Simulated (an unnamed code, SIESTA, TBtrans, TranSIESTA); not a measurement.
**Pt(111) with the stacking steps - - - -: electron transport**

A study of how the conductance of Pt(111) with the stacking steps - - - - changes with the level of theory. The current runs along the third cell vector; the first and last atoms are layers of the leads.

Program: SIESTA 5.4.2, TranSIESTA 5.4.2, TBtrans 5.4.2 and the unnamed code. Level of theory: PBE, numerical atomic orbitals (DZP), PseudoDojo norm-conserving files converted to PSML; other levels are named step by step, in the first sound run; inputs show where later runs differ. Results are calculated unless marked as measured.

**1. The starting structure**

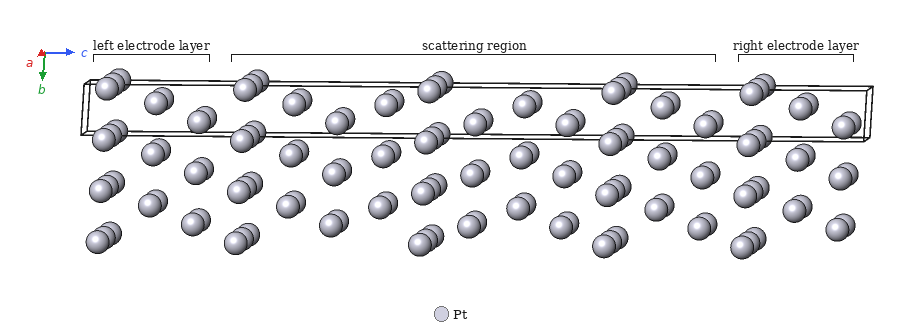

The starting structure, seen from the side, with the c axis across the page (platinum light grey). 2×3×1 cells are drawn. Some periodic images of atoms are drawn too.

The cell holds 17 atoms: 17 Pt. Cell: a = 2.807 Å, b = 2.807 Å, c = 38.965 Å, α = 90.0°, β = 90.0°, γ = 60.0°. Regions: left electrode layer, 3 atoms (3 Pt); scattering region, 11 atoms (11 Pt); right electrode layer, 3 atoms (3 Pt). The structure's axis is c.

Structure file:

```
Pt
1.0
     2.80721    0.00000    0.00000
     1.40361    2.43112    0.00000
     0.00000    0.00000   38.96537
Pt
17
Direct
  0.00000 0.00000 0.02941
  0.33333 0.33333 0.08824
  0.66667 0.66667 0.14706
  0.00000 0.00000 0.20588
  0.33333 0.33333 0.26471
  0.66667 0.66667 0.32353
  0.33333 0.33333 0.38235
  0.00000 0.00000 0.44118
  0.66667 0.66667 0.50000
  0.33333 0.33333 0.55882
  0.66667 0.66667 0.61765
  0.00000 0.00000 0.67647
  0.33333 0.33333 0.73529
  0.66667 0.66667 0.79412
  0.00000 0.00000 0.85294
  0.33333 0.33333 0.91176
  0.66667 0.66667 0.97059
```

**2. The electrode**

First the electrode alone: a periodic run of one principal layer, saved for the self-energies. Its Fermi level is the reference for all that follows.

The input, ELEC.fdf:

```
SystemLabel ELEC
NumberOfAtoms 3
NumberOfSpecies 1
%block ChemicalSpeciesLabel
  1 78 Pt
%endblock ChemicalSpeciesLabel
LatticeConstant 1.0 Ang
%block LatticeVectors
  2.807214 0.000000 0.000000
  1.403607 2.431119 0.000000
  0.000000 0.000000 6.876242
%endblock LatticeVectors
AtomicCoordinatesFormat Ang
%block AtomicCoordinatesAndAtomicSpecies
  0.000000 0.000000 1.146040 1
  1.403607 0.810373 3.438121 1
  2.807214 1.620746 5.730201 1
%endblock AtomicCoordinatesAndAtomicSpecies
XC.Functional GGA
XC.Authors PBE
PAO.BasisSize DZP
PAO.EnergyShift 0.01 Ry
PAO.SplitNorm 0.15
Mesh.Cutoff 300 Ry
ElectronicTemperature 300 K
Spin non-polarized
MaxSCFIterations 200
SCF.MustConverge true
SCF.DM.Tolerance 0.0001
SCF.H.Tolerance 0.001 eV
SCF.Mixer.Method Pulay
SCF.Mixer.Weight 0.05
SCF.Mixer.History 10
WriteMullikenPop 1
%block kgrid.MonkhorstPack
  10 0 0 0.0
  0 10 0 0.0
  0 0 14 0.0
%endblock kgrid.MonkhorstPack
Diag.ParallelOverK true
TS.HS.Save true
TS.DE.Save true
```

The run is started by

```sh
$ OMP_NUM_THREADS=1 mpirun -n 4 siesta ELEC.fdf > dzp.lead.out
```

Log:

```text
[set-up: chosen lines alone; mixer, timer, moment and ruler lines and repeats of a warning are left out throughout]
                           *  WELCOME TO SIESTA  *
reinit: Reading from file ELEC.fdf
reinit: System Label: ELEC
Semicore shell(s) with  8 electrons included in the valence for Pt
%block PAO.Basis                 # Define Basis set
# WARNING: This information might be incomplete!
Pt                    5                    # Species label, number of l-shells
 n=5   0   1                         # n, l, Nzeta
   2.496
   1.000
 n=6   0   2                         # n, l, Nzeta
   6.393      4.658
   1.000      1.000
 n=5   1   1                         # n, l, Nzeta
   2.949
   1.000
 n=6   1   1                         # n, l, Nzeta
   6.393
   1.000
 n=5   2   2                         # n, l, Nzeta
   4.859      3.270
   1.000      1.000
%endblock PAO.Basis
siesta: System type = bulk
initatomlists: Number of atoms, orbitals, and projectors:      3    57    96
redata: Spin configuration                          = none
redata: Mesh Cutoff                                 =   300.0000 Ry
redata: Max. number of SCF Iter                     =      200
Total number of electrons:    54.000000
siesta: k-grid: Number of k-points = 760
Attempting to read DM from file... Failed...
InitMesh: MESH = 30 x 30 x 72 = 64800
InitMesh: Mesh cutoff (required, used) =   300.000   303.015 Ry
[...]
iscf     Eharris(eV)        E_KS(eV)     FreeEng(eV)     dDmax    Ef(eV) dHmax(eV)
   scf:    1   -10639.025993   -10650.736372   -10650.747019  1.023445  0.455549  9.499371
   scf:    2   -10653.330022   -10652.052214   -10652.062899  0.077589  0.201280  8.519301
   scf:    3   -10659.811767   -10657.428027   -10657.440196  0.589295 -2.031822  0.131422
   scf:    4   -10657.430746   -10657.431463   -10657.443515  0.017671 -1.957826  0.176178
   scf:    5   -10657.433207   -10657.432494   -10657.444636  0.011340 -2.027985  0.036030
   scf:    6   -10657.432469   -10657.432482   -10657.444622  0.000688 -2.023915  0.042425
   scf:    7   -10657.432508   -10657.432509   -10657.444699  0.002559 -2.039741  0.004994
   scf:    8   -10657.432510   -10657.432509   -10657.444699  0.000017 -2.039779  0.004961
   scf:    9   -10657.432507   -10657.432509   -10657.444700  0.000347 -2.042224  0.000069
mix: Pulay -- inversion failed, > SVD [rank/size] 4 / 8
   scf:   10   -10657.432509   -10657.432509   -10657.444700  0.000005 -2.042193  0.000004
SCF Convergence by DM+H criterion
max |DM_out - DM_in|         :     0.0000048059
max |H_out - H_in|      (eV) :     0.0000035567
SCF cycle converged after 10 iterations
[...]
siesta: E_KS(eV) =           -10657.4325
[...]
Max    0.000008    constrained
[...]
siesta: Final energy (eV):
siesta:  Band Struct. =   -1751.852910
siesta:       Kinetic =    3038.155146
siesta:       Hartree =    1595.820461
siesta:         Edftu =       0.000000
siesta:       Eso     =       0.000000
siesta:    Ext. field =       0.000000
siesta:         Exch. =   -1821.012935
siesta:         Corr. =    -117.728332
siesta:     Bulk bias =       0.000000
siesta:   Exch.-corr. =   -1938.741267
siesta:  Ion-electron =   -6591.899805
siesta:       Ion-ion =   -6760.767043
siesta:       Ekinion =       0.000000
siesta: D3 dispersion =       0.000000
siesta:         Total =  -10657.432509
siesta:         Fermi =      -2.042193
[...]
WARNING: BASIS_ENTHALPY and BASIS_HARRIS_ENTHALPY files are deprecated. They will be removed in future releases.
[...]
Mulliken Atomic Populations:
Atom #   charge [q] valence [e]  Species
     1     0.000000   18.000000  Pt
     2    -0.000000   18.000000  Pt
     3     0.000000   18.000000  Pt
--------------------
 Total     0.000000
[...]
Job completed
Job completed
```

Run time: 9.6 s. Hardware: 4 MPI ranks of Arm Neoverse V1, shared host; peak memory 0.65 GiB.

This step gave:

```yaml
free_energy: -10657.4447 eV
fermi_energy: -2.042 eV
orbitals: 57
largest_coupling_past_the_next_principal_layer: 0 eV
```

SIESTA lists orbital radii in bohr. The longest on the lead's atoms, 6.39 bohr, is 3.38 Å, so two such orbitals overlap up to 6.77 Å; the nearest atoms of layers two apart are 9.31 Å apart. The projectors of the pseudopotentials let the Hamiltonian reach a little farther than the overlap.

A principal layer may touch only the next one. The stored Hamiltonian has no element past the next layer.

**3. The junction at zero bias, case PBE, DZP**

This step: PBE, numerical atomic orbitals (DZP), PseudoDojo norm-conserving files converted to PSML; open system by non-equilibrium Green functions (TranSIESTA 5.4.2).

The scattering region is made self-consistent with the leads attached; the density comes from a contour in the complex plane, and the charge is free to flow in or out.

The input, DEV.fdf:

```
SystemLabel DEV
NumberOfAtoms 17
NumberOfSpecies 1
%block ChemicalSpeciesLabel
  1 78 Pt
%endblock ChemicalSpeciesLabel
LatticeConstant 1.0 Ang
%block LatticeVectors
  2.807214 0.000000 0.000000
  1.403607 2.431119 0.000000
  0.000000 0.000000 38.965370
%endblock LatticeVectors
AtomicCoordinatesFormat Ang
%block AtomicCoordinatesAndAtomicSpecies
  0.000000 0.000000 1.146040 1
  1.403607 0.810373 3.438121 1
  2.807214 1.620746 5.730201 1
  0.000000 0.000000 8.022282 1
  1.403607 0.810373 10.314363 1
  2.807214 1.620746 12.606443 1
  1.403607 0.810373 14.898524 1
  0.000000 0.000000 17.190604 1
  2.807214 1.620746 19.482685 1
  1.403607 0.810373 21.774765 1
  2.807214 1.620746 24.066846 1
  0.000000 0.000000 26.358927 1
  1.403607 0.810373 28.651007 1
  2.807214 1.620746 30.943088 1
  0.000000 0.000000 33.235168 1
  1.403607 0.810373 35.527249 1
  2.807214 1.620746 37.819329 1
%endblock AtomicCoordinatesAndAtomicSpecies
XC.Functional GGA
XC.Authors PBE
PAO.BasisSize DZP
PAO.EnergyShift 0.01 Ry
PAO.SplitNorm 0.15
Mesh.Cutoff 300 Ry
ElectronicTemperature 300 K
Spin non-polarized
MaxSCFIterations 200
SCF.MustConverge true
SCF.DM.Tolerance 0.002
SCF.H.Tolerance 0.03 eV
TS.SCF.DM.Tolerance 0.0001
TS.SCF.H.Tolerance 2.205e-04 Ry
SCF.Mixer.Method Pulay
SCF.Mixer.Weight 0.05
SCF.Mixer.History 10
WriteMullikenPop 1
%block kgrid.MonkhorstPack
  10 0 0 0.0
  0 10 0 0.0
  0 0 2 0.0
%endblock kgrid.MonkhorstPack
%block TS.Elecs
  Left
  Right
%endblock TS.Elecs
%block TS.Elec.Left
  HS ELEC.TSHS
  DM-init bulk
  chemical-potential Left
  semi-inf-direction -A3
  electrode-position 1
  bulk true
  Eta 0.0001 eV
  Out-of-core true
  tbt.Out-of-core false
%endblock TS.Elec.Left
%block TS.Elec.Right
  HS ELEC.TSHS
  DM-init bulk
  chemical-potential Right
  semi-inf-direction +A3
  electrode-position end -1
  bulk true
  Eta 0.0001 eV
  Out-of-core true
  tbt.Out-of-core false
%endblock TS.Elec.Right
%block TS.ChemPots
  Left
  Right
%endblock TS.ChemPots
%block TS.ChemPot.Left
  mu V/2
  contour.eq
    begin
      C-Left
      T-Left
    end
%endblock TS.ChemPot.Left
%block TS.Contour.C-Left
  part circle
  from -120.0 eV + V/2 to -10 kT + V/2
  points 40
  method g-legendre
%endblock TS.Contour.C-Left
%block TS.Contour.T-Left
  part tail
  from prev to inf
  points 10
  method g-fermi
%endblock TS.Contour.T-Left
%block TS.ChemPot.Right
  mu -V/2
  contour.eq
    begin
      C-Right
      T-Right
    end
%endblock TS.ChemPot.Right
%block TS.Contour.C-Right
  part circle
  from -120.0 eV - V/2 to -10 kT - V/2
  points 40
  method g-legendre
%endblock TS.Contour.C-Right
%block TS.Contour.T-Right
  part tail
  from prev to inf
  points 10
  method g-fermi
%endblock TS.Contour.T-Right
TS.Elecs.Neglect.Principal true
TS.Contours.Eq.Pole 2.5 eV
%block TS.Contours.nEq
  neq
%endblock TS.Contours.nEq
%block TS.Contour.nEq.neq
  part line
  from -|V|/2 - 5 kT to |V|/2 + 5 kT
  delta 0.02 eV
  method mid-rule
%endblock TS.Contour.nEq.neq
Diag.ParallelOverK true
SaveElectrostaticPotential true
DM.UseSaveDM true
SolutionMethod transiesta
TS.Voltage 0 eV
TS.SCF.dQ.Converge false
TS.Contours.nEq.Eta 0.005 eV
```

The run is started by

```sh
$ OMP_NUM_THREADS=1 mpirun -n 4 siesta DEV.fdf > dzp.scf0.out
```

Log:

```text
[set-up: chosen lines alone; mixer, timer, moment and ruler lines and repeats of a warning are left out throughout]
                           *  WELCOME TO SIESTA  *
reinit: Reading from file DEV.fdf
reinit: System Label: DEV
Semicore shell(s) with  8 electrons included in the valence for Pt
# WARNING: This information might be incomplete!
siesta: System type = bulk
initatomlists: Number of atoms, orbitals, and projectors:     17   323   544
redata: Spin configuration                          = none
redata: Mesh Cutoff                                 =   300.0000 Ry
redata: Max. number of SCF Iter                     =      200
Total number of electrons:   306.000000
siesta: k-grid: Number of k-points = 116
Electrode: Left has very few k-points in the semi-infinite direction, at least 20 is recommended.
ts: Voltage                                         =    0.0000 Volts
ts: Electronic temperature                          =  300.000000 K
ts: Solution method                                 =    BTD
ts:           >> Electrodes <<
ts: >> Left
ts:   Semi-infinite direction for electrode         = negative wrt. E3
ts:   Chemical shift                                =    0.000000 eV
ts:   Electronic temperature                        =  300.000000 K
ts:   Bulk H, S in electrode region                 =    T
ts: >> Right
ts:   Semi-infinite direction for electrode         = positive wrt. E3
ts:   Chemical shift                                =    0.000000 eV
ts:   Electronic temperature                        =  300.000000 K
ts:   Bulk H, S in electrode region                 =    T
ts:            >> Residual contour <<
ts:    Number of poles                              =   16
ts:          >> Equilibrium contour <<
 Left principal cell is perfect!
 Right principal cell is perfect!
Attempting to read DM, EDM from TSDE file... Failed...
Attempting to read DM from file... Failed...
transiesta: Initialization run using siesta
InitMesh: MESH = 30 x 30 x 432 = 388800
InitMesh: Mesh cutoff (required, used) =   300.000   339.713 Ry
[...]
iscf     Eharris(eV)        E_KS(eV)     FreeEng(eV)     dDmax    Ef(eV) dHmax(eV)
   scf:    1   -60288.043609   -60354.197060   -60354.257957  1.024314  0.457898 13.641075
   scf:    2   -60355.923735   -60357.391585   -60357.454559  0.079440  0.054511 38.237262
   scf:    3   -59649.526998   -60144.565886   -60144.636452  0.161949  0.188234303.343922
   scf:    4   -60174.545815   -60163.264966   -60163.333437  0.117555 -0.367229298.079926
   scf:    5   -60405.138016   -60378.085471   -60378.151752  0.301634 -1.943444 41.664373
   scf:    6   -60380.860105   -60387.344896   -60387.415615  0.191836 -3.098928 32.317352
   scf:    7   -60390.817354   -60391.482688   -60391.553759  0.022875 -3.205806  5.619512
   scf:    8   -60391.595986   -60391.791347   -60391.862665  0.015978 -3.230433  8.125893
   scf:    9   -60391.686198   -60391.947945   -60392.019203  0.005588 -3.211328  4.673853
   scf:   10   -60391.907170   -60391.934870   -60392.006099  0.003104 -3.196810  5.597102
   scf:   11   -60392.027722   -60391.994462   -60392.065857  0.001967 -3.209924  2.355257
   scf:   12   -60392.003973   -60392.003223   -60392.074607  0.000751 -3.211076  1.180571
   scf:   13   -60391.987973   -60391.998758   -60392.070392  0.001872 -3.222826  2.130440
   scf:   14   -60392.014694   -60392.008320   -60392.080662  0.002816 -3.267354  1.000299
   scf:   15   -60392.010343   -60392.010592   -60392.083541  0.002928 -3.304241  0.057807
   scf:   16   -60392.010805   -60392.010718   -60392.083588  0.000385 -3.299469  0.133647
   scf:   17   -60392.010650   -60392.010693   -60392.083609  0.000185 -3.302756  0.060160
   scf:   18   -60392.010770   -60392.010737   -60392.083625  0.000166 -3.301251  0.099323
   scf:   19   -60392.010991   -60392.010876   -60392.083716  0.000446 -3.300440  0.033044
   scf:   20   -60392.010910   -60392.010899   -60392.083720  0.000244 -3.300667  0.074372
   scf:   21   -60392.010918   -60392.010912   -60392.083735  0.000115 -3.301066  0.034048
   scf:   22   -60392.010874   -60392.010897   -60392.083741  0.000242 -3.303591  0.019616
SCF Convergence by DM+H criterion
max |DM_out - DM_in|         :     0.0002415248
max |H_out - H_in|      (eV) :     0.0196162594
SCF cycle converged after 22 iterations
[...]
*  WELCOME TO TRANSIESTA  *
[...]
transiesta: Initializing bulk DM in electrodes.
[...]
transiesta: Charge distribution, target =    306.00000
Total charge                  [Q]  :    305.99969
Device                        [D]  :    197.52327
Left                          [E1] :    53.52241
Left                 / device [C1] :     0.47771
Right                         [E2] :    53.52241
Right                / device [C2] :     0.47630
Other                         [O]  :      0.47759
Excess charge                [dQ]  : -3.08685E-04
ts-q:         D        E1        C1        E2        C2         dQ
ts-q:   197.155    53.522     0.480    53.522     0.470 -0.372E+00
[...]
iscf     Eharris(eV)        E_KS(eV)     FreeEng(eV)     dDmax    Ef(eV) dHmax(eV)
[... further lines left out ...]
ts-q:   197.751    53.522     0.480    53.522     0.481  0.235E+00
ts-scf:    6   -67754.698186   -67753.799713   -67753.799713  0.006387 -3.303591 15.636588
ts-q:   197.673    53.522     0.479    53.522     0.481  0.156E+00
ts-scf:    7   -67754.305698   -67753.944251   -67753.944251  0.003294 -3.303591 10.299059
ts-q:   197.499    53.522     0.478    53.522     0.477 -0.223E-01
ts-scf:    8   -67752.855980   -67753.747490   -67753.747490  0.007464 -3.303591  1.593438
ts-q:   197.582    53.522     0.480    53.522     0.479  0.626E-01
ts-scf:    9   -67754.008046   -67753.945017   -67753.945017  0.003651 -3.303591  4.116584
ts-q:   197.537    53.522     0.479    53.522     0.478  0.160E-01
ts-scf:   10   -67753.708769   -67753.856095   -67753.856095  0.001972 -3.303591  1.044186
ts-q:   197.519    53.522     0.478    53.522     0.477 -0.221E-02
ts-scf:   11   -67753.735786   -67753.809812   -67753.809812  0.000710 -3.303591  0.148937
ts-q:   197.519    53.522     0.478    53.522     0.477 -0.269E-02
ts-scf:   12   -67753.814907   -67753.812683   -67753.812683  0.000118 -3.303591  0.170290
ts-q:   197.522    53.522     0.478    53.522     0.477 -0.305E-04
ts-scf:   13   -67753.884468   -67753.846935   -67753.846935  0.000473 -3.303591  0.007112
ts-q:   197.522    53.522     0.478    53.522     0.477 -0.261E-04
ts-scf:   14   -67753.862368   -67753.854649   -67753.854649  0.000123 -3.303591  0.008676
ts-q:   197.522    53.522     0.478    53.522     0.477  0.447E-04
ts-scf:   15   -67753.863783   -67753.859171   -67753.859171  0.000039 -3.303591  0.005843
ts-q:   197.522    53.522     0.478    53.522     0.477  0.779E-04
ts-scf:   16   -67753.851836   -67753.855483   -67753.855483  0.000135 -3.303591  0.005697
ts-q:   197.522    53.522     0.478    53.522     0.477  0.873E-04
ts-scf:   17   -67753.860931   -67753.858201   -67753.858201  0.000033 -3.303591  0.002902
SCF Convergence by DM+H criterion
max |DM_out - DM_in|         :     0.0000331022
max |H_out - H_in|      (eV) :     0.0029015688
     Q(TS) - Q(dev)          :     0.0000872717
SCF cycle converged after 17 iterations
[...]
siesta: E_KS(eV) =           -60392.0368
[...]
Max    0.250707    constrained
[...]
Max    0.157864    constrained
[...]
transiesta: Charge distribution, target =    306.00000
Total charge                  [Q]  :    306.00009
Device                        [D]  :    197.52190
Left                          [E1] :    53.52241
Left                 / device [C1] :     0.47842
Right                         [E2] :    53.52241
Right                / device [C2] :     0.47736
Other                         [O]  :      0.47759
Excess charge                [dQ]  :  8.72717E-05
[...]
siesta: Final energy (eV):
siesta:  Band Struct. =  -10312.798132
siesta:       Kinetic =   17217.038375
siesta:       Hartree =    8657.514757
siesta:         Edftu =       0.000000
siesta:       Eso     =       0.000000
siesta:    Ext. field =       0.000000
siesta:         Exch. =  -10319.195989
siesta:         Corr. =    -667.126896
siesta:     Bulk bias =       0.000000
siesta:   Exch.-corr. =  -10986.322885
siesta:  Ion-electron =  -36969.463744
siesta:       Ion-ion =  -38310.803258
siesta:       Ekinion =       0.000000
siesta: D3 dispersion =       0.000000
siesta:         Total =  -60392.036755
ts:         E-dN  =       0.000000
ts:     Band Stru =   -6674.593686
ts:       Kinetic =   11147.807794
ts:      Ion-elec =  -38262.054609
ts:         Total =  -67753.858201
siesta:         Fermi =      -3.303591
siesta: Atomic forces (eV/Ang):
siesta:      1   -0.000000   -0.000000   -0.000070
siesta:      2    0.000000    0.000000   -0.000689
siesta:      3   -0.000005   -0.000003    0.250707
siesta:      4   -0.000002   -0.000001   -0.014130
siesta:      5    0.000001    0.000001   -0.135875
siesta:      6    0.000005    0.000004   -0.000603
siesta:      7    0.000003    0.000001    0.153623
siesta:      8    0.000000    0.000000   -0.010367
siesta:      9   -0.000003   -0.000002   -0.157864
siesta:     10   -0.000005   -0.000004    0.014751
siesta:     11   -0.000001   -0.000001    0.147788
siesta:     12    0.000003    0.000002   -0.008998
siesta:     13   -0.000001   -0.000001   -0.016713
siesta:     14    0.000005    0.000003    0.022106
siesta:     15    0.000001    0.000000   -0.241305
siesta:     16   -0.000000    0.000000   -0.001545
siesta:     17    0.000000    0.000000    0.000068
siesta: ----------------------------------------
siesta:    Tot    0.000000   -0.000000    0.000883
[...]
WARNING: BASIS_ENTHALPY and BASIS_HARRIS_ENTHALPY files are deprecated. They will be removed in future releases.
[...]
Mulliken Atomic Populations:
Atom #   charge [q] valence [e]  Species
     1     0.000000   18.000000  Pt
     2     0.000007   17.999993  Pt
     3    -0.000418   18.000418  Pt
     4     0.000241   17.999759  Pt
     5     0.005929   17.994071  Pt
     6    -0.011360   18.011360  Pt
     7     0.005726   17.994274  Pt
     8    -0.000284   18.000284  Pt
     9     0.005701   17.994299  Pt
    10    -0.011341   18.011341  Pt
    11     0.005799   17.994201  Pt
    12    -0.000119   18.000119  Pt
    13    -0.000036   18.000036  Pt
    14    -0.000050   18.000050  Pt
    15     0.000116   17.999884  Pt
    16    -0.000000   18.000000  Pt
    17     0.000000   18.000000  Pt
--------------------
 Total    -0.000087
[...]
Job completed
Job completed
```

The job ended after 3.1 min (4 MPI ranks; peak memory 0.95 GiB).

Numbers from this step:

```
orbitals                         : 323
excess charge of the open region : 8.73e-5 e
```

The open region is not held to a fixed charge; it ends 8.7e-5 electron over neutrality, which is small.

[end of part 1 of 4]

[Logs are printed without paths, hosts, clocks, repeated set-up lines and the standing remarks that a program may print on its own settings, such as how far it seeks lower states.]

[Hosts, paths, dates, database ids (printed as entryN), source tags and the programs' standing remarks are cut or masked in the printed files.]

[The hand estimate by Mott's formula is printed only where it lies within 25 % of the full integral.]
